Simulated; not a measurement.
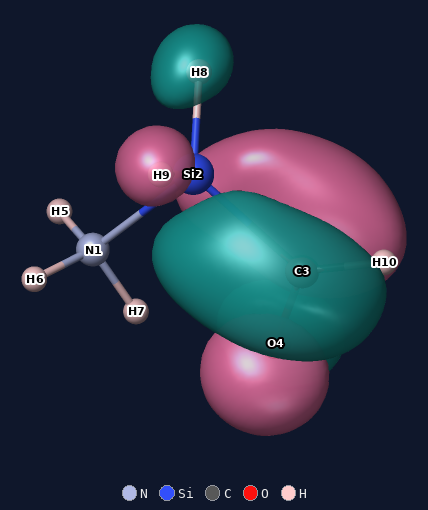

*CH6NOSi (SMILES [NH3+][SiH2]C=O) (charge +1). One frontier orbital at ±0.1 Å⁻³ᐟ² (teal and pink are the two phases), seen at an oblique angle.*

These are results of an electronic-structure code, RKS PBE0/def2-SVP, not measurements.

```xyz
10

N    -0.9316    0.7855    0.3305
Si    0.0035   -0.8462    0.4574
C     1.3038   -0.3118   -0.8912
O     1.1382    0.7906   -1.3553
H    -0.9413    1.3522    1.1866
H    -1.9013    0.7093    0.0020
H    -0.3777    1.3013   -0.3990
H     0.5114   -0.9221    1.8459
H    -0.9515   -1.9016    0.0506
H     2.1467   -0.9572   -1.2274
```

### Which orbital is it: HOMO or LUMO?

The LUMO, at −6.71 eV. Its weight (Hirshfeld) is mainly on C3 (about 40 %) and O4 (about 35 %); π-antibonding (π*) across C3–O4.

Time and hardware: the PBE0/def2-SVP relaxation behind this (10 atoms in its input) took 38 s (wall time) on one thread of Arm Neoverse N1, with a peak memory of 0.17 GiB. The host was shared, and the program was a development build.
